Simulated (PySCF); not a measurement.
**Me2Se: NMR shifts at several levels of theory**

How much do the NMR shifts of Me2Se (`C[Se]C`) depend on the level of theory, and what does each level cost?

The runs use PySCF 2.14.0, with density-fitted response routines of our own; the level of theory stands in each step. All values are computed, except where a source is named. Atoms are numbered from 0 throughout.

## Step 1: The starting structure

9 atoms, charge 0, multiplicity 1; geometry from: GFN2-xTB.

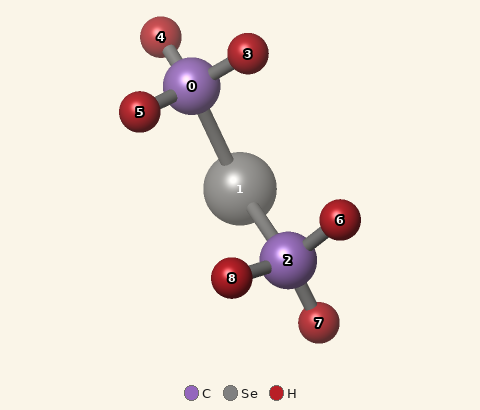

The starting geometry (carbon purple, selenium grey, hydrogen red), atoms numbered.

## Step 2: NMR shieldings: KT3/pcSseg-1

What the job is given:

```
{"job": {"kind": "nmr", "xc": "KT3", "basis": "pcSseg-1", "pop": false}, "charge": 0, "multiplicity": 1}
C      1.373310     0.400594     0.346614
Se     0.087918     0.594959    -1.109922
C     -1.369880    -0.393777    -0.268068
H      1.571869    -0.655923     0.510757
H      2.286487     0.908174     0.049616
H      0.967047     0.857036     1.246283
H     -1.046185    -1.414353    -0.076726
H     -2.209880    -0.391070    -0.956725
H     -1.647125     0.100353     0.660232
```

With the program's defaults for keys left out, this is: GIAO KT3/pcSseg-1 NMR shielding, non-relativistic, gas phase.

Command:

```console
$ OMP_NUM_THREADS=1 python probes_run.py task.json out
```

The driver reads the jobs from task.json and runs them one after another.

The log of the run:

```text
coarse grid: 32528 points
cycle   1  E = -2491.1297003971  dE = -9.912e-01  |g| = 5.513e-01  |ddm| = 2.647e+00
cycle   2  E = -2491.0794863237  dE =  5.021e-02  |g| = 5.835e-01  |ddm| = 8.652e-01
cycle   3  E = -2491.1631708433  dE = -8.368e-02  |g| = 1.865e-01  |ddm| = 6.399e-01
cycle   4  E = -2491.1725759317  dE = -9.405e-03  |g| = 4.761e-02  |ddm| = 2.512e-01
cycle   5  E = -2491.1731977980  dE = -6.219e-04  |g| = 7.911e-03  |ddm| = 7.282e-02
cycle   6  E = -2491.1732037810  dE = -5.983e-06  |g| = 1.360e-03  |ddm| = 5.902e-03
final grid: 67728 points
cycle   7  E = -2491.1731777704  dE =  4.715e-07  |g| = 1.847e-03  |ddm| = 3.601e-03
cycle   8  E = -2491.1731759853  dE =  1.785e-06  |g| = 3.043e-03  |ddm| = 4.967e-03
cycle   9  E = -2491.1731787612  dE = -2.776e-06  |g| = 4.294e-04  |ddm| = 3.143e-03
cycle  10  E = -2491.1731787858  dE = -2.469e-08  |g| = 2.287e-05  |ddm| = 3.265e-04
cycle  11  E = -2491.1731787860  dE = -1.487e-10  |g| = 3.041e-06  |ddm| = 3.516e-05
converged SCF energy = -2491.1731787860

GIAO shielding tensors (ppm)
atom      isotropic    diamagn.    paramagn.     s11        s22        s33       span
  0 C      166.508     247.677     -81.169    149.447    164.836    185.242     35.796
  1 Se    1667.327    3002.116   -1334.790   1438.828   1452.051   2111.100    672.272
  2 C      166.506     247.702     -81.196    149.437    164.907    185.172     35.735
  3 H       29.649      30.298      -0.649     23.930     27.339     37.677     13.747
  4 H       30.043      28.970       1.072     24.796     26.780     38.552     13.755
  5 H       29.648      30.261      -0.612     23.931     27.336     37.678     13.747
  6 H       29.638      30.298      -0.660     23.911     27.331     37.671     13.759
  7 H       30.040      28.990       1.050     24.794     26.780     38.545     13.751
  8 H       29.645      30.278      -0.633     23.923     27.339     37.672     13.749
```

Wall time 6.4 s (1 thread, shared host).

Shifts follow as δ = σ(reference) − σ, with reference shieldings (ppm) from runs at the same level and on the same kind of geometry: 1H TMS 31.76, 13C TMS 184.7, 77Se Me2Se 1667. The references are single molecules in the gas phase. This molecule is itself the reference for 77Se, where its shift is zero by definition. Atoms listed in one row are averaged.

```csv
atoms,environment,σ (ppm),δ (ppm)
"C0, C2",methyl carbon bonded to Se,166.5,18.2
"H3, H4, H5, H6, H7, H8",hydrogen on a methyl carbon bonded to Se,29.78,1.98
Se1,selenium bonded to 2 C,1667,0
```

## Step 3: Nuclear shieldings: B97-D/pcSseg-1

Settings changed since step 2:

```diff
@@ -1,2 +1,2 @@
-{"job": {"kind": "nmr", "xc": "KT3", "basis": "pcSseg-1", "pop": false}, "charge": 0, "multiplicity": 1}
+{"job": {"kind": "nmr", "xc": "B97-D", "basis": "pcSseg-1", "pop": false}, "charge": 0, "multiplicity": 1}
 C      1.373310     0.400594     0.346614
```

With the program's defaults for keys left out, this is: GIAO B97-D/pcSseg-1 NMR shielding, non-relativistic, gas phase.

The log of the run:

```text
coarse grid: 32528 points
cycle   1  E = -2482.2394037665  dE = -1.005e+00  |g| = 6.859e-01  |ddm| = 2.655e+00
cycle   2  E = -2482.1854792708  dE =  5.392e-02  |g| = 6.611e-01  |ddm| = 8.139e-01
cycle   3  E = -2482.2671949743  dE = -8.172e-02  |g| = 2.584e-01  |ddm| = 6.928e-01
cycle   4  E = -2482.2850719645  dE = -1.788e-02  |g| = 3.942e-02  |ddm| = 3.047e-01
cycle   5  E = -2482.2856454052  dE = -5.734e-04  |g| = 1.250e-02  |ddm| = 7.788e-02
cycle   6  E = -2482.2856660217  dE = -2.062e-05  |g| = 1.831e-03  |ddm| = 1.226e-02
cycle   7  E = -2482.2856666961  dE = -6.743e-07  |g| = 2.955e-04  |ddm| = 2.024e-03
final grid: 67728 points
cycle   8  E = -2482.2856325813  dE = -3.856e-08  |g| = 3.795e-04  |ddm| = 1.253e-03
cycle   9  E = -2482.2856325707  dE =  1.061e-08  |g| = 4.956e-04  |ddm| = 8.246e-04
cycle  10  E = -2482.2856326028  dE = -3.209e-08  |g| = 5.928e-05  |ddm| = 4.609e-04
cycle  11  E = -2482.2856326038  dE = -9.891e-10  |g| = 1.470e-05  |ddm| = 7.424e-05
converged SCF energy = -2482.2856326038

GIAO shielding tensors (ppm)
atom      isotropic    diamagn.    paramagn.     s11        s22        s33       span
  0 C      162.100     247.723     -85.623    143.962    160.414    181.924     37.962
  1 Se    1617.161    2999.892   -1382.730   1381.846   1383.759   2085.880    704.035
  2 C      162.097     247.749     -85.652    143.953    160.489    181.851     37.899
  3 H       29.690      30.404      -0.714     24.093     27.411     37.567     13.473
  4 H       30.102      29.024       1.078     24.936     26.860     38.510     13.575
  5 H       29.690      30.367      -0.677     24.095     27.408     37.568     13.473
  6 H       29.680      30.405      -0.725     24.075     27.403     37.561     13.485
  7 H       30.099      29.044       1.056     24.934     26.860     38.504     13.570
  8 H       29.687      30.385      -0.698     24.087     27.411     37.562     13.476
```

Wall time 6.1 s (1 thread, shared host).

This run: δ C0 19.7, Se1 0, H3 2.02 ppm (means over like atoms).

## Step 4: NMR shieldings: B3LYP/pcSseg-1

Settings changed since step 3:

```diff
@@ -1,2 +1,2 @@
-{"job": {"kind": "nmr", "xc": "B97-D", "basis": "pcSseg-1", "pop": false}, "charge": 0, "multiplicity": 1}
+{"job": {"kind": "nmr", "xc": "B3LYP", "basis": "pcSseg-1", "pop": false}, "charge": 0, "multiplicity": 1}
 C      1.373310     0.400594     0.346614
```

Level: GIAO B3LYP/pcSseg-1 NMR shielding, non-relativistic, gas phase.

The log of the run:

```text
coarse grid: 32528 points
cycle   1  E = -2481.1192218268  dE = -9.980e-01  |g| = 7.445e-01  |ddm| = 2.644e+00
cycle   2  E = -2481.1122777914  dE =  6.944e-03  |g| = 5.510e-01  |ddm| = 5.257e-01
cycle   3  E = -2481.1458124465  dE = -3.353e-02  |g| = 1.675e-01  |ddm| = 4.185e-01
cycle   4  E = -2481.1523254015  dE = -6.513e-03  |g| = 2.966e-02  |ddm| = 1.813e-01
cycle   5  E = -2481.1525809423  dE = -2.555e-04  |g| = 1.704e-03  |ddm| = 3.282e-02
cycle   6  E = -2481.1525814273  dE = -4.849e-07  |g| = 7.120e-04  |ddm| = 2.658e-03
final grid: 67728 points
cycle   7  E = -2481.1525467532  dE = -1.777e-08  |g| = 8.495e-04  |ddm| = 2.028e-03
cycle   8  E = -2481.1525467431  dE =  1.012e-08  |g| = 9.958e-04  |ddm| = 1.895e-03
cycle   9  E = -2481.1525468590  dE = -1.160e-07  |g| = 5.005e-05  |ddm| = 9.008e-04
cycle  10  E = -2481.1525468597  dE = -6.344e-10  |g| = 1.303e-05  |ddm| = 5.404e-05
converged SCF energy = -2481.1525468597

GIAO shielding tensors (ppm)
atom      isotropic    diamagn.    paramagn.     s11        s22        s33       span
  0 C      163.790     247.174     -83.384    145.231    163.664    182.476     37.245
  1 Se    1667.550    2997.343   -1329.792   1415.199   1441.657   2145.795    730.596
  2 C      163.787     247.200     -83.413    145.220    163.739    182.403     37.183
  3 H       29.748      30.240      -0.492     24.002     27.480     37.763     13.761
  4 H       30.148      29.000       1.147     24.795     26.851     38.796     14.001
  5 H       29.748      30.206      -0.458     24.003     27.477     37.764     13.761
  6 H       29.737      30.240      -0.503     23.983     27.472     37.756     13.773
  7 H       30.145      29.018       1.126     24.793     26.851     38.790     13.997
  8 H       29.745      30.224      -0.479     23.995     27.481     37.758     13.763
```

Wall time 4.2 s (1 thread, shared host).

Key values: δ C0 18.1, Se1 0, H3 1.95 ppm (means over like atoms).

## Step 5: Shielding tensors: mPW1PW91/pcSseg-1

Settings changed since step 4:

```diff
@@ -1,2 +1,2 @@
-{"job": {"kind": "nmr", "xc": "B3LYP", "basis": "pcSseg-1", "pop": false}, "charge": 0, "multiplicity": 1}
+{"job": {"kind": "nmr", "xc": "mPW1PW91", "basis": "pcSseg-1", "pop": false}, "charge": 0, "multiplicity": 1}
 C      1.373310     0.400594     0.346614
```

Method: GIAO mPW1PW91/pcSseg-1 NMR shielding, non-relativistic, gas phase.

The log of the run:

```text
coarse grid: 32528 points
cycle   1  E = -2481.2496695897  dE = -1.001e+00  |g| = 6.786e-01  |ddm| = 2.634e+00
cycle   2  E = -2481.2526721993  dE = -3.003e-03  |g| = 4.360e-01  |ddm| = 4.133e-01
cycle   3  E = -2481.2703353957  dE = -1.766e-02  |g| = 1.289e-01  |ddm| = 3.002e-01
cycle   4  E = -2481.2737901473  dE = -3.455e-03  |g| = 2.476e-02  |ddm| = 1.370e-01
cycle   5  E = -2481.2739758696  dE = -1.857e-04  |g| = 1.588e-03  |ddm| = 2.763e-02
cycle   6  E = -2481.2739762518  dE = -3.821e-07  |g| = 6.418e-04  |ddm| = 2.359e-03
final grid: 67728 points
cycle   7  E = -2481.2739527232  dE = -3.209e-08  |g| = 7.075e-04  |ddm| = 1.674e-03
cycle   8  E = -2481.2739527276  dE = -4.487e-09  |g| = 7.741e-04  |ddm| = 1.447e-03
cycle   9  E = -2481.2739527944  dE = -6.671e-08  |g| = 3.613e-05  |ddm| = 6.585e-04
cycle  10  E = -2481.2739527947  dE = -3.206e-10  |g| = 8.068e-06  |ddm| = 4.009e-05
converged SCF energy = -2481.2739527947

GIAO shielding tensors (ppm)
atom      isotropic    diamagn.    paramagn.     s11        s22        s33       span
  0 C      169.019     248.082     -79.063    151.288    169.126    186.643     35.355
  1 Se    1748.344    2997.920   -1249.576   1507.227   1512.391   2225.414    718.188
  2 C      169.017     248.106     -79.090    151.277    169.200    186.573     35.296
  3 H       29.718      30.017      -0.299     23.805     27.361     37.987     14.183
  4 H       30.089      28.915       1.173     24.518     26.690     39.058     14.540
  5 H       29.717      29.986      -0.269     23.805     27.358     37.988     14.183
  6 H       29.707      30.017      -0.311     23.786     27.353     37.980     14.194
  7 H       30.086      28.933       1.153     24.516     26.689     39.052     14.537
  8 H       29.714      30.004      -0.290     23.798     27.362     37.982     14.185
```

Run time: 4.7 s. Hardware: 1 thread, shared host.

Key values: δ C0 17.0, Se1 0, H3 1.93 ppm (means over like atoms).

## Step 6: Shielding tensors: WP04/pcSseg-1

Settings changed since step 5:

```diff
@@ -1,2 +1,2 @@
-{"job": {"kind": "nmr", "xc": "mPW1PW91", "basis": "pcSseg-1", "pop": false}, "charge": 0, "multiplicity": 1}
+{"job": {"kind": "nmr", "xc": "WP04", "basis": "pcSseg-1", "pop": false}, "charge": 0, "multiplicity": 1}
 C      1.373310     0.400594     0.346614
```

Method: GIAO WP04/pcSseg-1 NMR shielding, non-relativistic, gas phase.

The log of the run:

```text
coarse grid: 32528 points
cycle   1  E = -2495.4877596901  dE = -9.951e-01  |g| = 5.541e-01  |ddm| = 2.655e+00
cycle   2  E = -2495.4563638023  dE =  3.140e-02  |g| = 5.660e-01  |ddm| = 8.590e-01
cycle   3  E = -2495.5374411469  dE = -8.108e-02  |g| = 1.346e-01  |ddm| = 5.108e-01
cycle   4  E = -2495.5420388423  dE = -4.598e-03  |g| = 5.424e-02  |ddm| = 1.916e-01
cycle   5  E = -2495.5425466819  dE = -5.078e-04  |g| = 5.111e-03  |ddm| = 5.953e-02
cycle   6  E = -2495.5425519977  dE = -5.316e-06  |g| = 7.814e-04  |ddm| = 5.804e-03
final grid: 67728 points
cycle   7  E = -2495.5425051903  dE = -2.766e-08  |g| = 7.750e-04  |ddm| = 2.070e-03
cycle   8  E = -2495.5425050408  dE =  1.495e-07  |g| = 1.056e-03  |ddm| = 1.889e-03
cycle   9  E = -2495.5425053709  dE = -3.301e-07  |g| = 1.869e-04  |ddm| = 1.092e-03
cycle  10  E = -2495.5425053765  dE = -5.652e-09  |g| = 9.000e-06  |ddm| = 1.249e-04
cycle  11  E = -2495.5425053765  dE = -3.365e-11  |g| = 1.749e-06  |ddm| = 1.066e-05
converged SCF energy = -2495.5425053765

GIAO shielding tensors (ppm)
atom      isotropic    diamagn.    paramagn.     s11        s22        s33       span
  0 C      155.687     248.920     -93.232    137.650    154.900    174.512     36.863
  1 Se    1531.407    3004.364   -1472.957   1245.371   1325.238   2023.613    778.242
  2 C      155.688     248.951     -93.264    137.640    154.983    174.440     36.800
  3 H       29.968      30.944      -0.976     24.575     27.681     37.648     13.073
  4 H       30.415      29.121       1.294     25.385     27.092     38.768     13.384
  5 H       29.967      30.898      -0.931     24.575     27.678     37.649     13.074
  6 H       29.958      30.946      -0.988     24.558     27.673     37.642     13.084
  7 H       30.412      29.147       1.265     25.383     27.091     38.763     13.380
  8 H       29.965      30.918      -0.953     24.568     27.682     37.644     13.076
```

It took 4.4 s on 1 thread, shared host.

Key values: δ C0 19.4, Se1 0, H3 1.88 ppm (means over like atoms).

## Step 7: Nuclear shieldings: B97-2/pcSseg-1

Settings changed since step 6:

```diff
@@ -1,2 +1,2 @@
-{"job": {"kind": "nmr", "xc": "WP04", "basis": "pcSseg-1", "pop": false}, "charge": 0, "multiplicity": 1}
+{"job": {"kind": "nmr", "xc": "B97-2", "basis": "pcSseg-1", "pop": false}, "charge": 0, "multiplicity": 1}
 C      1.373310     0.400594     0.346614
```

Method: GIAO B97-2/pcSseg-1 NMR shielding, non-relativistic, gas phase.

The log of the run:

```text
coarse grid: 32528 points
cycle   1  E = -2481.6917404631  dE = -1.007e+00  |g| = 6.122e-01  |ddm| = 2.624e+00
cycle   2  E = -2481.6927319609  dE = -9.915e-04  |g| = 3.817e-01  |ddm| = 4.309e-01
cycle   3  E = -2481.7094013862  dE = -1.667e-02  |g| = 1.397e-01  |ddm| = 3.012e-01
cycle   4  E = -2481.7138500865  dE = -4.449e-03  |g| = 2.210e-02  |ddm| = 1.434e-01
cycle   5  E = -2481.7140089684  dE = -1.589e-04  |g| = 1.424e-03  |ddm| = 2.993e-02
cycle   6  E = -2481.7140094852  dE = -5.168e-07  |g| = 5.139e-04  |ddm| = 2.059e-03
final grid: 67728 points
cycle   7  E = -2481.7139765515  dE = -1.460e-08  |g| = 5.523e-04  |ddm| = 1.163e-03
cycle   8  E = -2481.7139765375  dE =  1.399e-08  |g| = 5.893e-04  |ddm| = 8.269e-04
cycle   9  E = -2481.7139766016  dE = -6.408e-08  |g| = 6.446e-05  |ddm| = 4.277e-04
cycle  10  E = -2481.7139766025  dE = -9.431e-10  |g| = 4.326e-06  |ddm| = 6.227e-05
converged SCF energy = -2481.7139766025

GIAO shielding tensors (ppm)
atom      isotropic    diamagn.    paramagn.     s11        s22        s33       span
  0 C      168.579     247.870     -79.291    151.055    168.161    186.522     35.467
  1 Se    1726.322    2999.030   -1272.708   1487.952   1488.549   2202.465    714.513
  2 C      168.577     247.895     -79.318    151.045    168.233    186.452     35.407
  3 H       29.752      30.121      -0.368     23.907     27.405     37.944     14.036
  4 H       30.129      28.950       1.179     24.637     26.756     38.995     14.358
  5 H       29.752      30.088      -0.336     23.908     27.403     37.945     14.037
  6 H       29.741      30.121      -0.380     23.889     27.397     37.937     14.047
  7 H       30.126      28.968       1.158     24.634     26.756     38.989     14.354
  8 H       29.749      30.106      -0.357     23.900     27.407     37.939     14.039
```

Run time: 4.4 s. Hardware: 1 thread, shared host.

This run: δ C0 17.6, Se1 0, H3 1.95 ppm (means over like atoms).

## Step 8: NMR shieldings: BHandHLYP/pcSseg-1

Settings changed since step 7:

```diff
@@ -1,2 +1,2 @@
-{"job": {"kind": "nmr", "xc": "B97-2", "basis": "pcSseg-1", "pop": false}, "charge": 0, "multiplicity": 1}
+{"job": {"kind": "nmr", "xc": "BHandHLYP", "basis": "pcSseg-1", "pop": false}, "charge": 0, "multiplicity": 1}
 C      1.373310     0.400594     0.346614
```

Method: GIAO BHandHLYP/pcSseg-1 NMR shielding, non-relativistic, gas phase.

The log of the run:

```text
coarse grid: 32528 points
cycle   1  E = -2481.0119290261  dE = -9.726e-01  |g| = 5.527e-01  |ddm| = 2.590e+00
cycle   2  E = -2481.0250976677  dE = -1.317e-02  |g| = 2.418e-01  |ddm| = 2.796e-01
cycle   3  E = -2481.0279885383  dE = -2.891e-03  |g| = 5.237e-02  |ddm| = 1.027e-01
cycle   4  E = -2481.0282247238  dE = -2.362e-04  |g| = 1.138e-02  |ddm| = 4.600e-02
cycle   5  E = -2481.0282559714  dE = -3.125e-05  |g| = 2.617e-03  |ddm| = 1.531e-02
cycle   6  E = -2481.0282578391  dE = -1.868e-06  |g| = 7.211e-04  |ddm| = 2.681e-03
final grid: 67728 points
cycle   7  E = -2481.0282364075  dE = -6.129e-08  |g| = 6.153e-04  |ddm| = 1.324e-03
cycle   8  E = -2481.0282364271  dE = -1.959e-08  |g| = 5.239e-04  |ddm| = 8.620e-04
cycle   9  E = -2481.0282364739  dE = -4.682e-08  |g| = 3.001e-05  |ddm| = 3.558e-04
cycle  10  E = -2481.0282364741  dE = -2.105e-10  |g| = 7.758e-06  |ddm| = 4.009e-05
converged SCF energy = -2481.0282364741

GIAO shielding tensors (ppm)
atom      isotropic    diamagn.    paramagn.     s11        s22        s33       span
  0 C      170.279     246.858     -76.579    152.523    171.489    186.825     34.302
  1 Se    1781.460    2997.742   -1216.282   1518.971   1559.550   2265.859    746.887
  2 C      170.277     246.883     -76.606    152.511    171.563    186.756     34.245
  3 H       29.873      30.041      -0.168     23.892     27.553     38.174     14.282
  4 H       30.228      28.982       1.246     24.567     26.814     39.303     14.735
  5 H       29.873      30.011      -0.139     23.893     27.551     38.175     14.282
  6 H       29.862      30.041      -0.179     23.874     27.546     38.166     14.292
  7 H       30.225      28.999       1.226     24.565     26.813     39.297     14.732
  8 H       29.870      30.030      -0.160     23.885     27.555     38.169     14.284
```

Wall time 4.1 s (1 thread, shared host).

Key values: δ C0 16.3, Se1 0, H3 1.91 ppm (means over like atoms).

## Step 9: NMR shieldings: CAM-B3LYP/pcSseg-1

Settings changed since step 8:

```diff
@@ -1,2 +1,2 @@
-{"job": {"kind": "nmr", "xc": "BHandHLYP", "basis": "pcSseg-1", "pop": false}, "charge": 0, "multiplicity": 1}
+{"job": {"kind": "nmr", "xc": "CAM-B3LYP", "basis": "pcSseg-1", "pop": false}, "charge": 0, "multiplicity": 1}
 C      1.373310     0.400594     0.346614
```

Level: GIAO CAM-B3LYP/pcSseg-1 NMR shielding, non-relativistic, gas phase.

The log of the run:

```text
coarse grid: 32528 points
cycle   1  E = -2481.1627176760  dE = -9.677e-01  |g| = 6.791e-01  |ddm| = 2.595e+00
cycle   2  E = -2481.1760172791  dE = -1.330e-02  |g| = 3.553e-01  |ddm| = 3.142e-01
cycle   3  E = -2481.1820136852  dE = -5.996e-03  |g| = 7.427e-02  |ddm| = 1.503e-01
cycle   4  E = -2481.1825056932  dE = -4.920e-04  |g| = 1.340e-02  |ddm| = 6.393e-02
cycle   5  E = -2481.1825516414  dE = -4.595e-05  |g| = 3.055e-03  |ddm| = 1.747e-02
cycle   6  E = -2481.1825541192  dE = -2.478e-06  |g| = 9.126e-04  |ddm| = 3.174e-03
final grid: 67728 points
cycle   7  E = -2481.1825267296  dE = -1.217e-07  |g| = 8.045e-04  |ddm| = 1.723e-03
cycle   8  E = -2481.1825267580  dE = -2.844e-08  |g| = 7.321e-04  |ddm| = 1.154e-03
cycle   9  E = -2481.1825268337  dE = -7.569e-08  |g| = 3.401e-05  |ddm| = 4.665e-04
cycle  10  E = -2481.1825268341  dE = -3.347e-10  |g| = 1.573e-05  |ddm| = 6.099e-05
converged SCF energy = -2481.1825268341

GIAO shielding tensors (ppm)
atom      isotropic    diamagn.    paramagn.     s11        s22        s33       span
  0 C      168.992     247.045     -78.053    150.400    170.523    186.053     35.653
  1 Se    1711.272    2997.401   -1286.129   1434.416   1489.693   2209.708    775.292
  2 C      168.988     247.069     -78.081    150.387    170.596    185.982     35.595
  3 H       29.779      30.103      -0.324     23.888     27.513     37.936     14.048
  4 H       30.162      28.926       1.236     24.587     26.792     39.106     14.519
  5 H       29.779      30.072      -0.293     23.889     27.510     37.937     14.048
  6 H       29.768      30.103      -0.335     23.870     27.505     37.929     14.059
  7 H       30.159      28.943       1.215     24.585     26.791     39.100     14.515
  8 H       29.776      30.089      -0.314     23.881     27.515     37.931     14.050
```

Run time: 5.6 s. Hardware: 1 thread, shared host.

This run: δ C0 16.1, Se1 0, H3 1.87 ppm (means over like atoms).

[end of part 1 of 2]
